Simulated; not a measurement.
## The 1T-SbSI bilayer (AA) between two gates

How does the 1T-SbSI bilayer (AA) take up charge from its gate?

Program: an electronic-structure code. Level of theory: plane-wave DFT, PBE-D3(BJ), built-in PAW, in the first sound run; inputs show where later runs differ. Results are calculated unless marked as measured.

## Step 1: The starting structure

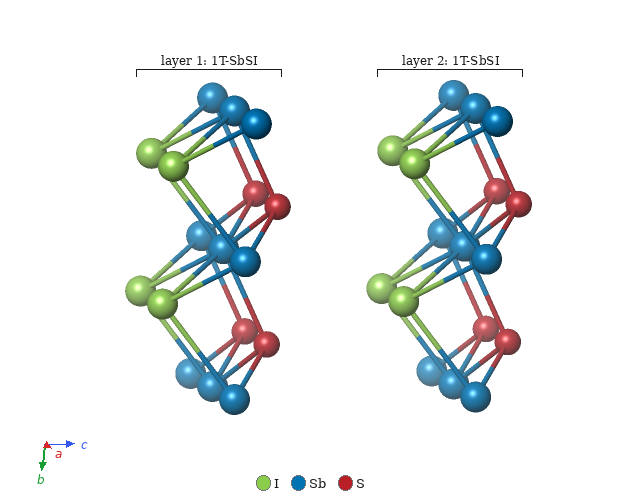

The starting structure, seen from the side, with the c axis across the page (iodine green, antimony blue, sulfur red). 2×2×1 cells are drawn. Some periodic images of atoms are drawn too.

The cell holds 6 atoms: 2 I, 2 Sb and 2 S. Its edges and angles: a = 4.137 Å, b = 4.137 Å, c = 48.794 Å, α = 90.0°, β = 90.0°, γ = 120.0°. Regions: layer 1: 1T-SbSI, 3 atoms (1 I, 1 Sb and 1 S); layer 2: 1T-SbSI, 3 atoms (1 I, 1 Sb and 1 S). Vacuum lies along c.

## Step 2: Relaxation

The starting cell is a guess, so the in-plane lattice and the atoms are relaxed first, with the slab cut off from its images along the normal.

The input, input.yaml:

```yaml
crystal:
  lattice:
    - [4.137, 0.0, 0.0]
    - [-2.0685, 3.5827470955, 0.0]
    - [0.0, 0.0, 48.7938528992]
  atoms:
    - { symbol: I, position: [0.6666666667, 0.3333333333, 0.4088629779] }
    - { symbol: Sb, position: [0.0, 0.0, 0.4456730018] }
    - { symbol: S, position: [0.3333333333, 0.6666666667, 0.4677213439] }
    - { symbol: I, position: [0.6666666667, 0.3333333333, 0.5322786561] }
    - { symbol: Sb, position: [0.0, 0.0, 0.56908868] }
    - { symbol: S, position: [0.3333333333, 0.6666666667, 0.5911370221] }
  periodic: [true, true, false]
kpoints:
  mp_grid: { grid: [12, 12, 1] }
hamiltonian:
  xc: pbe
  dispersion: d3bj
scf:
  occupations: { method: fermi_dirac, width: 0.05 }
  convergence: { dr2_threshold: 1.0e-09 }
relax:
  f_tol: 0.004
  max_steps: 90
  cell: {}
output:
  write_potential: true
  write_density: true
  volumetric_format: npy
```

On the command line:

```console
$ dft run input.yaml --threads 4 --pin off --max-ram 12288MiB --backend cpu --events-out ev --progress --plain --runs-dir out
```

Numbers of over 12 decimals in the logs are rounded to 6 here.

The program printed:

```text
Warning: relax.cell: scf.convergence.dr2_threshold = 1e-9 eV is looser than the 1.68077736501e-10 eV advised for a relaxation that steers and ends on the stress (1e-10 eV for each atom of the cell: 6, times the square of relax.cell.stress_2d_tol = 0.05 N/m over 18.9 Å (the atoms' height at the walk's start and 5 Å past either face), 2.646e-2 GPa, over a crystal's default 0.05). What an SCF threshold leaves in a stress goes as its square root, and in the free energy as the threshold itself, and one threshold admits the most on a small cell: [figures from the program's tests cut] Set scf.convergence.dr2_threshold to 1.68077736501e-10 eV or tighter. [rest of the remark cut]
Engine: dft, aarch64-unknown-linux-gnu
Pseudopotentials: kind: paw
Pseudopotential: I, paw, valence charge 17, recommended cutoff 420 eV (normal), I.paw
Pseudopotential: Sb, paw, valence charge 15, recommended cutoff 420 eV (normal), Sb.paw
Pseudopotential: S, paw, valence charge 6, recommended cutoff 420 eV (normal), S.paw
Functional definition: PBE
  parameter kappa = 0.804
  parameter beta = 0.066725
  exchange = pbe_x(kappa = kappa, mu = beta*pi^2/3)
  correlation = pbe_c(beta = beta)
Crystal: 6 atoms, lattice volume = 723.214 Å³
Basis set: ecut = 420 eV, 13939 PW (Γ), exchange–correlation on 60×60×720 points (8 copies of the dense FFT grid, shifted against one another)
Bands: 46, of which v1, the nominal top of the filled ones, is band 38 counted from 1 (37 counted from 0)
Symmetry: 6 space group operations
Space group: P3m1 (ITA 156), of the structure as read, at distance tolerance 9.0e-5 Å
k-points: 19 of 144 (time reversal used)
Non-local potential: I, projectors of the file, l = 0: 2, l = 1: 2, l = 2: 2, l = 3: 2
Non-local potential: Sb, projectors of the file, l = 0: 2, l = 1: 2, l = 2: 2, l = 3: 2
Non-local potential: S, projectors of the file, l = 0: 2, l = 1: 2, l = 2: 2
PAW form: soft (Blöchl's): semilocal exchange-correlation on the pseudo side does not see the compensation charge
PAW one-centre angular grid: I, 590 points (default); XC on 64 Gauss nodes
PAW one-centre angular grid: Sb, 590 points (default); XC on 64 Gauss nodes
PAW one-centre angular grid: S, 110 points (default); XC on 64 Gauss nodes
Initial density: superposition of atomic densities (neutral atoms: chi_scale 0, normalization atom), corrected by the library's trained network
Initial wavefunctions: pseudopotential atomic-orbital guess
Functional: x = pbe(κ = 0.804, μ = 0.219515), c = pbe(β = 0.066725)
SCF iter   1: F=—  HF=-29801.514541 eV  |F-HF|=—  |Δ(HF+E_count)|=         —  Δρ=9.91e-4  dr2=9.29e-2  ethr=1.77e-3  ⟨swp⟩=19.5  Hψ=6073  notcnv=0  defer=3
preconditioner: auto → Resta (q_TF=auto, 1.874 Å⁻¹)  ε∞=1.8  [insulator: Δε(μ)=0.752 eV  Ē_g=9.167 eV  σ=0.050 eV  W_gap=1.00  n_scr=94 (ndim 8)  ℏωp=8.3 eV  f_vac=0.742  D(μ)=0.00/eV (n_scr^D=0)  ε∞_Penn≈1.8  vacuum switching on, ρ_ref=6.1e-3 e/Å³]
SCF iter   2: F=—  HF=-29801.521683 eV  |F-HF|=—  |Δ(HF+E_count)|=   7.14e-3  Δρ=1.78e-3  dr2=2.57e-1  ethr=1.22e-4  ⟨swp⟩=4.7  Hψ=1925  notcnv=0  defer=39
preconditioner: auto → LDOS  [metal: Δε(μ)=0.113 eV  Ē_g=9.145 eV  σ=0.050 eV  W_gap=0.42  n_scr=94 (ndim 8)  ℏωp=8.3 eV  f_vac=0.742  D(μ)=0.24/eV (n_scr^D=2)  β→1.0]
SCF iter   3: F=—  HF=-29801.517082 eV  |F-HF|=—  |Δ(HF+E_count)|=   4.60e-3  Δρ=1.49e-3  dr2=1.59e-1  ethr=1.22e-4  ⟨swp⟩=5.9  Hψ=2102  notcnv=0  defer=39
SCF iter   4: F=—  HF=-29801.503752 eV  |F-HF|=—  |Δ(HF+E_count)|=   1.33e-2  Δρ=8.02e-4  dr2=3.04e-2  ethr=1.22e-4  ⟨swp⟩=3.2  Hψ=1194  notcnv=0  defer=38
SCF iter   5: F=—  HF=-29801.499814 eV  |F-HF|=—  |Δ(HF+E_count)|=   3.94e-3  Δρ=2.56e-4  dr2=3.59e-3  ethr=4.00e-5  ⟨swp⟩=3.0  Hψ=1379  notcnv=0  defer=38
SCF iter   6: F=—  HF=-29801.499444 eV  |F-HF|=—  |Δ(HF+E_count)|=   3.70e-4  Δρ=5.96e-5  dr2=3.78e-5  ethr=4.73e-6  ⟨swp⟩=2.8  Hψ=1267  notcnv=0  defer=38
SCF iter   7: F=—  HF=-29801.499395 eV  |F-HF|=—  |Δ(HF+E_count)|=   4.91e-5  Δρ=2.43e-5  dr2=7.34e-6  ethr=4.98e-8  ⟨swp⟩=3.8  Hψ=1753  notcnv=0  defer=38
SCF iter   8: F=—  HF=-29801.499391 eV  |F-HF|=—  |Δ(HF+E_count)|=   3.77e-6  Δρ=8.13e-6  dr2=5.70e-7  ethr=9.65e-9  ⟨swp⟩=2.6  Hψ=1122  notcnv=0  defer=38
SCF iter   9: F=—  HF=-29801.499428 eV  |F-HF|=—  |Δ(HF+E_count)|=   3.66e-5  Δρ=2.22e-6  dr2=5.53e-8  ethr=7.50e-10  ⟨swp⟩=3.4  Hψ=1778  notcnv=0  defer=39
SCF iter  10: F=—  HF=-29801.499428 eV  |F-HF|=—  |Δ(HF+E_count)|=   4.19e-8  Δρ=6.15e-7  dr2=6.37e-9  ethr=7.27e-11  ⟨swp⟩=2.8  Hψ=1396  notcnv=0  defer=39
SCF iter  11: F=-29801.499428 eV  HF=-29801.499428 eV  |F-HF|=1.00e-9  |Δ(HF+E_count)|=   3.26e-9  Δρ=1.79e-7  dr2=4.38e-10  ethr=1.32e-12  ⟨swp⟩=10.1  Hψ=6903  notcnv=0
SCF 1 converged in 11 iterations: F = -29801.499428 eV  dr2 = 4.38e-10
  greatest PAW one-centre occupation: 0.999 electrons in one spin orbital (limit 2), on the I atom at site 3 (counted from 0), in its partial waves of l = 2
relax step   1: F+E_penalty+E_count = -29801.49942810 eV  Δ(F+E_penalty+E_count) = +0.000e0 eV  max|allowed force component| = 1.817e0 eV/Å  Δτ_max = 0.0000 Å  P = +4.635 N/m  Ω = 723.214 Å³  fix = [c, alpha, beta]  reactions: c +0.000 N/m  (11 SCF iters, accepted)
Crystal: 6 atoms, lattice volume = 727.687 Å³
Basis set: ecut = 420 eV, 14041 PW (Γ), exchange–correlation on 60×60×720 points (8 copies of the dense FFT grid, shifted against one another)
Initial density: handed on by an earlier stage of this run
Initial wavefunctions: those handed on with the density
iter 1 solved again at ethr=8.91e-4 eV; its pass at ethr=3.10e-3 eV (dr2=6.77e-1 eV) is discarded
SCF iter   1: F=—  HF=-29802.201424 eV  |F-HF|=—  |Δ(HF+E_count)|=         —  Δρ=3.59e-3  dr2=6.68e-1  ethr=8.91e-4  ⟨swp⟩=2.2  Hψ=5797  notcnv=0
preconditioner: auto → Resta (q_TF=auto, 1.872 Å⁻¹)  ε∞=1.9  [insulator: Δε(μ)=0.813 eV  Ē_g=8.802 eV  σ=0.050 eV  W_gap=1.00  n_scr=94 (ndim 8)  ℏωp=8.3 eV  f_vac=0.736  D(μ)=0.00/eV (n_scr^D=0)  ε∞_Penn≈1.9  vacuum switching on, ρ_ref=5.6e-3 e/Å³]
SCF iter   2: F=—  HF=-29802.411743 eV  |F-HF|=—  |Δ(HF+E_count)|=   2.10e-1  Δρ=5.91e-3  dr2=3.61e0  ethr=8.79e-4  ⟨swp⟩=5.3  Hψ=2441  notcnv=0  defer=25  recentre
SCF iter   3: F=—  HF=-29802.140026 eV  |F-HF|=—  |Δ(HF+E_count)|=   2.72e-1  Δρ=1.98e-3  dr2=8.22e-2  ethr=8.79e-4  ⟨swp⟩=4.4  Hψ=1592  notcnv=0  defer=37
SCF iter   4: F=—  HF=-29802.130078 eV  |F-HF|=—  |Δ(HF+E_count)|=   9.95e-3  Δρ=5.54e-4  dr2=1.25e-2  ethr=1.08e-4  ⟨swp⟩=3.4  Hψ=1545  notcnv=0  defer=37
[...]
SCF iter  11: F=—  HF=-29802.247462 eV  |F-HF|=—  |Δ(HF+E_count)|=   4.07e-9  Δρ=5.59e-7  dr2=8.95e-9  ethr=3.27e-11  ⟨swp⟩=3.1  Hψ=1740  notcnv=0  defer=4
SCF iter  12: F=-29802.247462 eV  HF=-29802.247462 eV  |F-HF|=1.60e-10  |Δ(HF+E_count)|=  5.42e-10  Δρ=2.05e-7  dr2=9.01e-10  ethr=1.32e-12  ⟨swp⟩=10.6  Hψ=6724  notcnv=0
SCF 3 converged in 12 iterations: F = -29802.247462 eV  dr2 = 9.01e-10
relax step   3: F+E_penalty+E_count = -29802.24746241 eV  Δ(F+E_penalty+E_count) = -1.185e-1 eV  max|allowed force component| = 1.916e-1 eV/Å  Δτ_max = 0.1929 Å  P = -1.308 N/m  Ω = 706.914 Å³  energy of the carried Pulay correction = +5.963e-4 eV  fix = [c, alpha, beta]  reactions: c -0.000 N/m  (12 SCF iters, accepted)
[...]
relax step   4: F+E_penalty+E_count = -29802.28055945 eV  Δ(F+E_penalty+E_count) = -3.310e-2 eV  max|allowed force component| = 1.205e-1 eV/Å  Δτ_max = 0.1475 Å  P = -0.472 N/m  Ω = 688.271 Å³  energy of the carried Pulay correction = +1.295e-3 eV  fix = [c, alpha, beta]  reactions: c -0.000 N/m  (14 SCF iters, accepted)
[...]
relax step   5: F+E_penalty+E_count = -29802.28358205 eV  Δ(F+E_penalty+E_count) = -3.023e-3 eV  max|allowed force component| = 3.924e-2 eV/Å  Δτ_max = 0.0283 Å  P = +0.060 N/m  Ω = 684.617 Å³  energy of the carried Pulay correction = +1.434e-3 eV  fix = [c, alpha, beta]  reactions: c +0.000 N/m  (10 SCF iters, accepted)
[...]
relax step   6: F+E_penalty+E_count = -29802.28392175 eV  Δ(F+E_penalty+E_count) = -3.397e-4 eV  max|allowed force component| = 1.940e-3 eV/Å  Δτ_max = 0.0170 Å  P = +0.017 N/m  Ω = 684.131 Å³  energy of the carried Pulay correction = +1.453e-3 eV  fix = [c, alpha, beta]  reactions: c +0.000 N/m  (10 SCF iters, accepted)
Basis set: ecut = 420 eV, 13447 PW (Γ), exchange–correlation on 54×54×720 points (8 copies of the dense FFT grid, shifted against one another)
Initial wavefunctions: pseudopotential atomic-orbital guess (no wavefunctions were taken with the density)
iter 1 solved again at ethr=2.55e-6 eV; its pass at ethr=3.10e-3 eV (dr2=1.94e-3 eV) is discarded
SCF iter   1: F=—  HF=-29802.282521 eV  |F-HF|=—  |Δ(HF+E_count)|=         —  Δρ=2.27e-5  dr2=5.51e-7  ethr=2.55e-6  ⟨swp⟩=4.8  Hψ=8883  notcnv=0
eigensolver tolerance schedule: the retry pair's looser diagonalisation over-reported the residual by 3513.67 of it (diagonalisation noise at an unbounded share of the residual, at the tolerance the schedule requests for it); recorded, not acted on — ethr = c·dr2/N_el stays at c = 1.0e-1
preconditioner: auto → Resta (q_TF=auto, 1.892 Å⁻¹)  ε∞=2.0  [insulator: Δε(μ)=1.326 eV  Ē_g=8.729 eV  σ=0.050 eV  W_gap=1.00  n_scr=82 (ndim 8)  ℏωp=8.5 eV  f_vac=0.721  D(μ)=0.00/eV (n_scr^D=0)  ε∞_Penn≈2.0  vacuum switching on, ρ_ref=5.5e-3 e/Å³]
SCF iter   2: F=—  HF=-29802.282548 eV  |F-HF|=—  |Δ(HF+E_count)|=   2.73e-5  Δρ=1.10e-5  dr2=3.85e-7  ethr=7.26e-10  ⟨swp⟩=5.5  Hψ=2977  notcnv=0
SCF iter   3: F=—  HF=-29802.282548 eV  |F-HF|=—  |Δ(HF+E_count)|=   4.36e-7  Δρ=6.62e-6  dr2=2.34e-6  ethr=5.07e-10  ⟨swp⟩=3.3  Hψ=1580  notcnv=0  recentre
SCF iter   4: F=—  HF=-29802.282548 eV  |F-HF|=—  |Δ(HF+E_count)|=   1.15e-7  Δρ=2.02e-6  dr2=1.51e-8  ethr=5.07e-10  ⟨swp⟩=2.2  Hψ=1032  notcnv=0
SCF iter   5: F=—  HF=-29802.282548 eV  |F-HF|=—  |Δ(HF+E_count)|=   1.31e-8  Δρ=5.95e-7  dr2=4.56e-9  ethr=1.98e-11  ⟨swp⟩=3.2  Hψ=1545  notcnv=0
SCF iter   6: F=—  HF=-29802.282548 eV  |F-HF|=—  |Δ(HF+E_count)|=  8.73e-10  Δρ=3.95e-7  dr2=7.73e-9  ethr=6.00e-12  ⟨swp⟩=2.6  Hψ=1269  notcnv=0
SCF iter   7: F=-29802.282548 eV  HF=-29802.282548 eV  |F-HF|=8.95e-10  |Δ(HF+E_count)|=  3.86e-10  Δρ=1.80e-7  dr2=8.43e-10  ethr=1.32e-12  ⟨swp⟩=13.9  Hψ=6386  notcnv=0
SCF 7 converged in 7 iterations: F = -29802.282548 eV  dr2 = 8.43e-10
relax step   7: F+E_penalty+E_count = -29802.28254830 eV  Δ(F+E_penalty+E_count) = +1.373e-3 eV  max|allowed force component| = 2.112e-3 eV/Å  Δτ_max = 0.0000 Å  P = +0.016 N/m  Ω = 684.131 Å³  fix = [c, alpha, beta]  reactions: c +0.000 N/m  stress off target by 1.61e-2 N/m on what of the cell is left free  SCF on the basis re-selected at this cell (its energy is not comparable with the rows above)  (7 SCF iters)
basis re-selected at this cell: Δ(F+E_penalty+E_count) = +1.373e-3 eV, ΔP = -0.001 N/m vs the last step (what re-selecting the basis moved, of the pressure what is left beyond the Pulay correction that the steps carried, after the strain that the cell walked since its last selection, with what the two solves' SCF thresholds leave and, on support functions, any second-order correction that the steps lacked; it is no measure of the basis error at this ecutwfc). The dense FFT grid was sized anew with the basis: this SCF ran on 27×27×360 points, the steps before it on 30×30×360, so part of this shift can come from that change (see relax.cell in the input reference). [rest of the remark cut]
SCF converged after 7 iterations
Free energy (F): -29802.282548 eV
Harris-Foulkes:  -29802.282548 eV  (|F-HF|=8.95e-10)
Internal energy: -29802.282548 eV  (E = F + TS)
E sigma→0 (E₀):  -29802.282548 eV
Entropy (-TS):   -0.000000 eV (-0.000 meV/atom)
Fermi energy:    -4.961339 eV
--- Per-component energies (eV) ---
  E_band       = -2094.952396
  E_kinetic    = 1000.442929
  E_local      = -310735.417725  (includes V_loc(G=0)·N_el)
  E_nonlocal   = 596.466677
  E_hartree    = 154743.580392
  E_xc         = -726.061856
  E_vxc        = -622.523803  (∫ρ·V_xc dr)
  E_paw        = -19977.772576  (= ΣΔE_a)
  E_vpaw       = -1821.089267  (= ΣTr[D̂ρ^β])
  E_aug_tail   = -0.000020  (compensation charges beyond the density's cutoff)
  E_ewald      = 145298.310564
  E_disp       = -1.830933  (pairwise vdW)
  E_smearing   = -0.000000  (= −TS)
  E_closure    = -0.000000  (closes the sum)
  Σ components = -29802.282548   (vs F -29802.282548, Δ=0.00e0)
--- Forces (eV/Å), atoms counted from 1 ---
  atom   1  I      0.00000000     0.00000000    -0.00059464
  atom   2  Sb     0.00000000     0.00000000    -0.00160888
  atom   3  S      0.00000000    -0.00000000    -0.00099463
  atom   4  I      0.00000000     0.00000000     0.00092977
  atom   5  Sb     0.00000000     0.00000000     0.00015586
  atom   6  S     -0.00000000    -0.00000000     0.00211130
  max |Σ_I F_I| component: 1.22e-6 eV/Å
--- 2D stress c σ (N/m, compression-positive) ---
        0.016121       0.000000      -0.000000
        0.000000       0.016121      -0.000000
       -0.000000      -0.000000       0.000000
  P = ½ c Tr σ = 0.0161 N/m
--- Band table (eV; the first three rows and the last of 19) ---
  k-point 0: bands = [... 34 lower, -6.5278, -6.2698, -6.2698, -6.1393, -4.3690, -3.9079, -3.6769, -3.6769, ... 4 higher]
  k-point 1: bands = [... 34 lower, -6.5587, -6.2960, -6.1630, -5.9026, -4.2078, -3.8711, -3.5750, -3.5589, ... 4 higher]
  k-point 2: bands = [... 34 lower, -6.6574, -6.3812, -6.0132, -5.7138, -4.1613, -3.7751, -3.2726, -3.1723, ... 4 higher]
  k-point 18: bands = [... 34 lower, -7.2749, -7.2357, -6.5470, -6.0314, -2.9608, -2.8790, -2.3380, -2.3096, ... 4 higher]
  the weakly bound empty levels are not read free of the cell's end (no_gap_told)
--- Relaxed structure (6 steps of the walk, 6 accepted, 1 SCFs on fresh bases) ---
  F+E_penalty+E_count = -29802.28254830 eV   max|allowed force component| = 2.112e-3 eV/Å   (the final SCF, on the basis selected at the relaxed cell)
  cell:  # Å, volume = 684.1306 Å³
    - [4.023663, -8.388601044689605e-18, 0]
    - [-2.011832, 3.484595, 0]
    - [0, 0, 48.7938528992]
  atoms:
    - { symbol: I, position: [0.666667, 0.333333, 0.397753] }
    - { symbol: Sb, position: [3.4473919856667717e-18, 0, 0.441724] }
    - { symbol: S, position: [0.333333, 0.666667, 0.468997] }
    - { symbol: I, position: [0.666667, 0.333333, 0.530372] }
    - { symbol: Sb, position: [-4.570660008602732e-18, 0, 0.574324] }
    - { symbol: S, position: [0.333333, 0.666667, 0.601591] }
```

It took 2 min on 4 threads of Arm Neoverse V2, shared host; peak memory 1.4 GiB.

Step by step:

```tsv
step	energy less that of the first step (eV)	largest force component (eV/Å)	volume (Å³)
1	0.0000	1.8169	723.21
2	-0.6295	0.4861	727.69
3	-0.7480	0.1916	706.91
4	-0.7811	0.1205	688.27
5	-0.7842	0.0392	684.62
6	-0.7845	0.0019	684.13
7*	-0.7831	0.0021	684.13
```

Relaxation steps marked * repeat the geometry before them on a plane-wave basis chosen anew for their cell, so energy and pressure can jump there.

The run keeps the 6 symmetry operations that it works with, so distortions that break them were not tested.

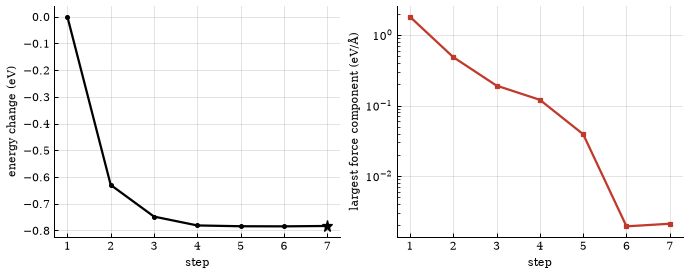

Energy and largest force along the relaxation. Stars mark steps on a basis chosen anew.

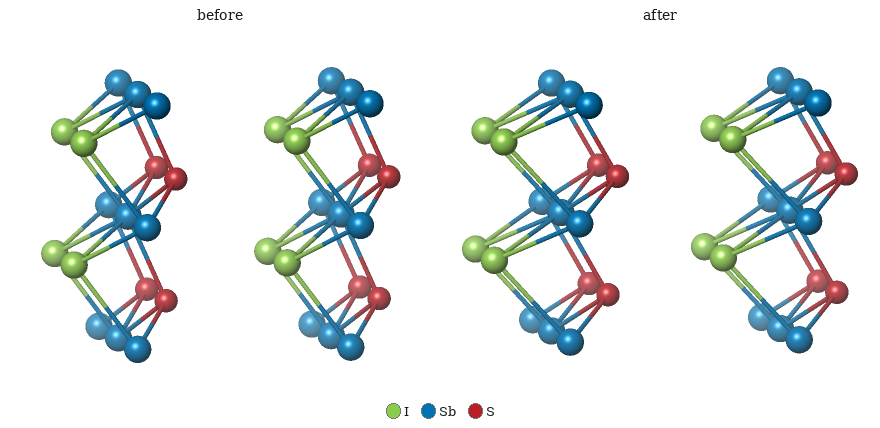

The structure before and after the relaxation, drawn at the same scale.

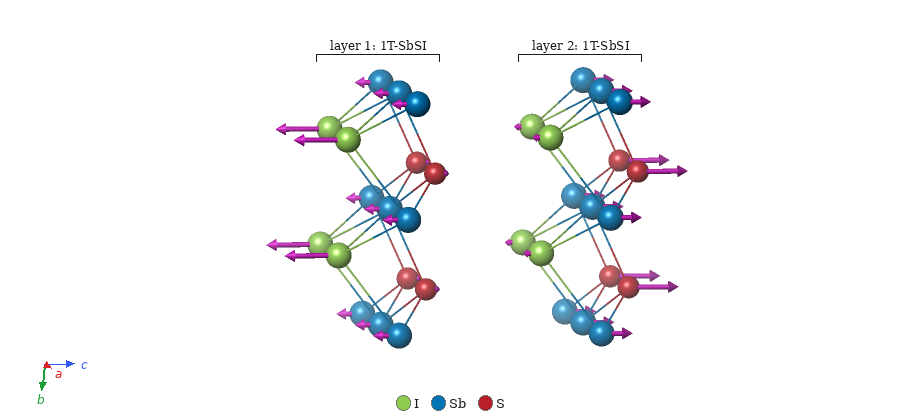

Displacements in the relaxation, exaggerated, measured against the changing cell; the longest in the cell stands for 0.54 Å. 2×2×1 cells are drawn. Some periodic images of atoms are drawn too.

```tsv
cell as run	before	after	change
a (Å)	4.137	4.024	-2.7 %
b (Å)	4.137	4.024	-2.7 %
```

The atoms that moved most (Å, along periodic axes as changes of fractional coordinates times the final cell, across vacuum about the mean position):

```tsv
atom	dx	dy	dz	length
I1	0.000	0.000	-0.542	0.542
S6	0.000	0.000	0.510	0.510
Sb5	0.000	0.000	0.255	0.255
Sb2	0.000	0.000	-0.193	0.193
I4	0.000	0.000	-0.093	0.093
S3	0.000	0.000	0.062	0.062
```

The relaxed structure:

```xyz
6
Lattice="4.0237 0.0000 0.0000 -2.0118 3.4846 0.0000 0.0000 0.0000 48.7939" Properties=species:S:1:pos:R:3
I     2.0118    1.1615   19.4079
Sb    0.0000    0.0000   21.5534
S     0.0000    2.3231   22.8842
I     2.0118    1.1615   25.8789
Sb    0.0000    0.0000   28.0235
S     0.0000    2.3231   29.3540
```

The lattice constant a goes from 4.137 to 4.024 Å.

[end of part 1 of 4]

[Logs are printed without paths, hosts, clocks, repeated set-up lines and the standing remarks that a program may print on its own settings, such as how far it seeks lower states.]

[Hosts, paths, dates, database ids (printed as entryN), source tags and the programs' standing remarks are cut or masked in the printed files.]

[Maps of the electrostatic potential energy from the program leave out the sawtooth potential of an applied field or a dipole correction, so their vacuum need not be flat; planar profiles and work functions include it.]
